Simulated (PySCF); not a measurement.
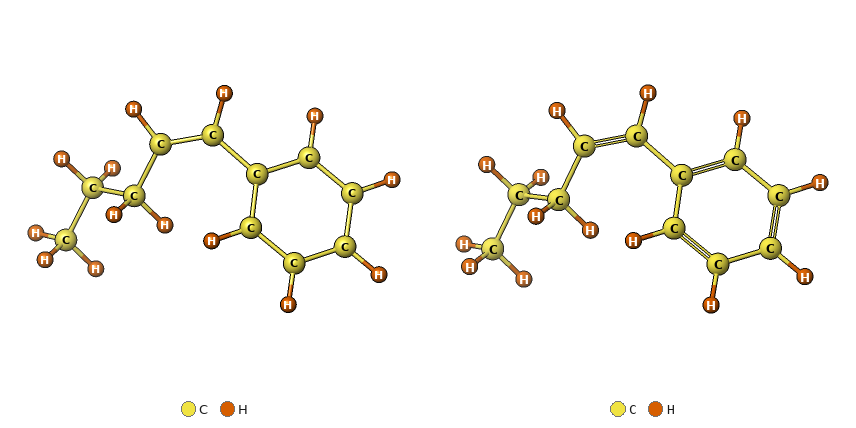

Two views of one molecule.

Computed geometry: PBE0-D3(BJ)/def2-SVP optimisation. No frequency run is at hand to confirm it as a minimum.

Which formula does it have?

C₁₁H₁₄, 25 atoms: 11 carbon and 14 hydrogen.

Describe its rings.

Independent rings (smallest set): 1 of 6 members, 1 of them aromatic.

How many bonds of each kind are drawn?

14 C–H, 11 C–C.

More results for the same structure follow; atom numbers are the same in all pictures, views and colours differ.

## Symmetry

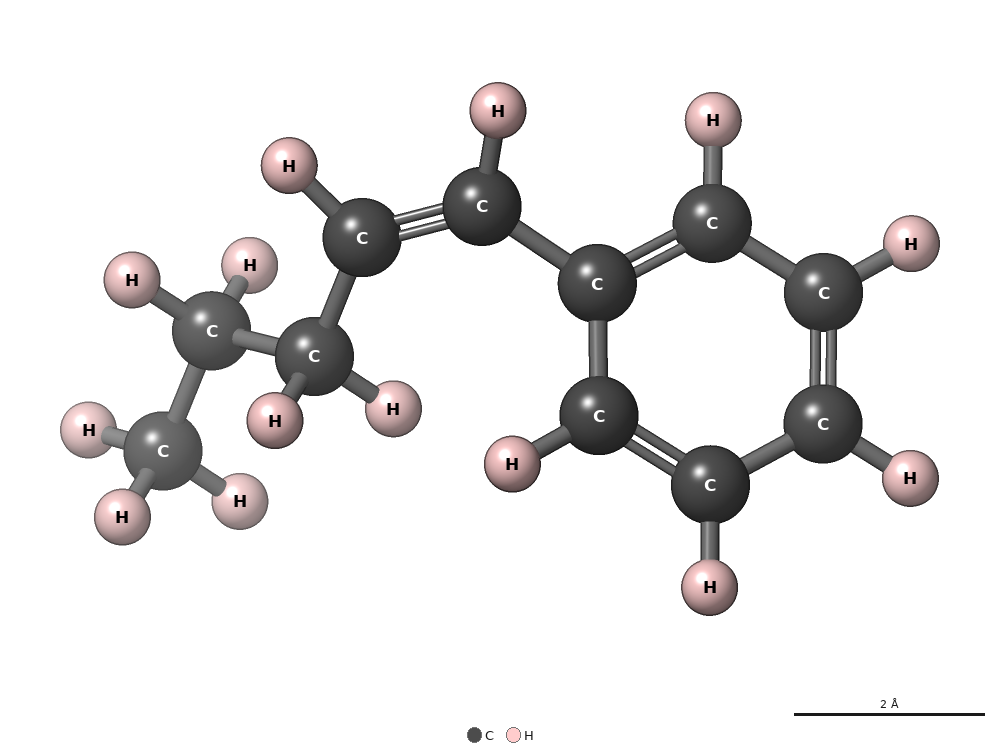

Atoms fade into the background with distance from the viewer. No frequency run is at hand to confirm it as a minimum. Masses are those of the most abundant isotopes; constants are for the rigid equilibrium geometry.

What kind of rotor is it, and what are its rotational constants in cm⁻¹?

An asymmetric top (C1): A = 0.0765, B = 0.0172, C = 0.0153 cm⁻¹. Ray's parameter κ is −0.94, close to the prolate limit.

## Electronic properties

No frequency run is at hand to confirm it as a minimum. Level of theory: PBE0/pcSseg-1 in chloroform (IEF-PCM) (PySCF 2.14.0).

Give the HOMO energy (Kohn–Sham orbital) at this level.

−6.53 eV.

Estimate the HOMO–LUMO gap.

5.69 eV.

Give the dipole moment at this level.

0.57 D.

## Bond orders

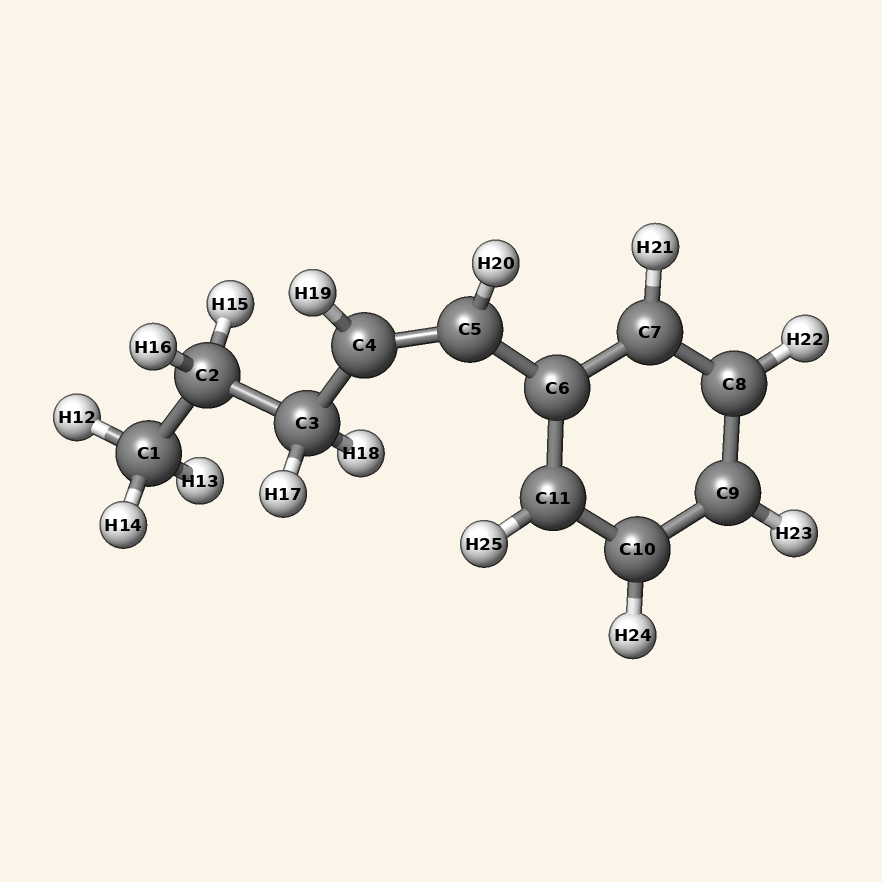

Every bond is drawn as one stick. No frequency run is at hand to confirm it as a minimum. Computed with PBE0/pcSseg-1 in benzene (IEF-PCM) (PySCF 2.14.0).

List the Mayer bond orders of C1–C2, C2–C3, C3–C4, C4–C5, C5–C6, C6–C7, C6–C11, C7–C8, C8–C9, C9–C10, C10–C11 (bonds between heavy atoms, one of each equivalent set).

| bond | Mayer order | length (Å) |
| --- | --- | --- |
| C1–C2 | 1.06 | 1.520 |
| C2–C3 | 1.02 | 1.527 |
| C3–C4 | 1.03 | 1.496 |
| C4–C5 | 1.92 | 1.344 |
| C5–C6 | 1.07 | 1.470 |
| C6–C7 | 1.38 | 1.405 |
| C6–C11 | 1.38 | 1.405 |
| C7–C8 | 1.45 | 1.391 |
| C8–C9 | 1.42 | 1.395 |
| C9–C10 | 1.43 | 1.394 |
| C10–C11 | 1.44 | 1.393 |

## NMR shielding

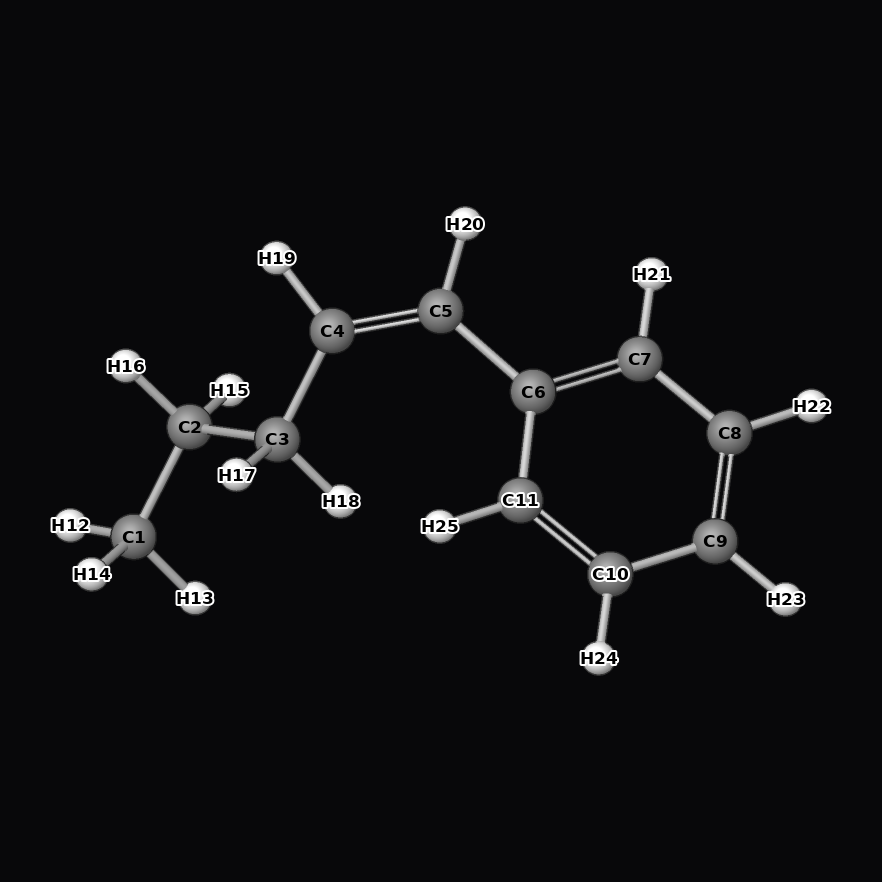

The questions are on isotropic NMR shieldings of the H atoms. No frequency run is at hand to confirm it as a minimum. Level of theory: GIAO PBE0/pcSseg-1 NMR shielding, non-relativistic, IEF-PCM benzene (PySCF 2.14.0).

Give the isotropic NMR shieldings of the H atoms atom by atom.

```tsv
atom	σ (ppm)
H12	30.05
H13	30.38
H14	30.28
H15	30.10
H16	29.84
H17	29.14
H18	28.76
H19	25.38
H20	24.61
H21	23.90
H22	23.70
H23	23.85
H24	23.72
H25	23.80
```

## Ring current

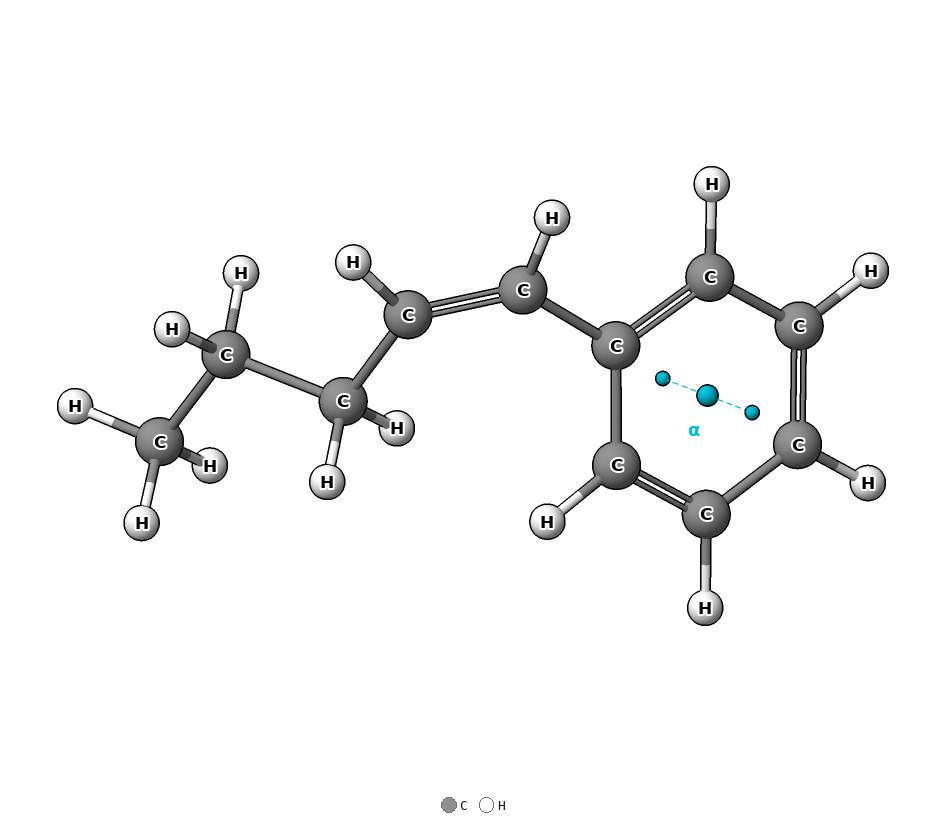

The small points mark where nucleus-independent chemical shifts (NICS) were computed: at the centre of each lettered ring and 1 Å above and below it. No frequency run is at hand to confirm it as a minimum. Properties computed with GIAO PBE0/pcSseg-1 NMR shielding, non-relativistic, IEF-PCM chloroform (PySCF 2.14.0).

Give NICS(0), NICS(1) and the out-of-plane component NICS(1)zz for each ring (means of the two sides).

| ring | members | NICS(0) | NICS(1) | NICS(1)zz |
| --- | --- | --- | --- | --- |
| α | C6 | −8.2 | −11.1 | −27.8 |

Values in ppm.

What do the values say about the ring currents?

Ring α: diatropic, as in an aromatic ring. NICS is one index among several.

Wall time of the runs with 25 atoms in the input: PBE0/pcSseg-1 NMR shielding (2 runs), 2.9 to 3.2 min each; PBE0-D3(BJ)/def2-SVP geometry optimisation, 8.8 min. They ran on one thread (processor not recorded). The times give a sense of scale, and aren't a controlled comparison.
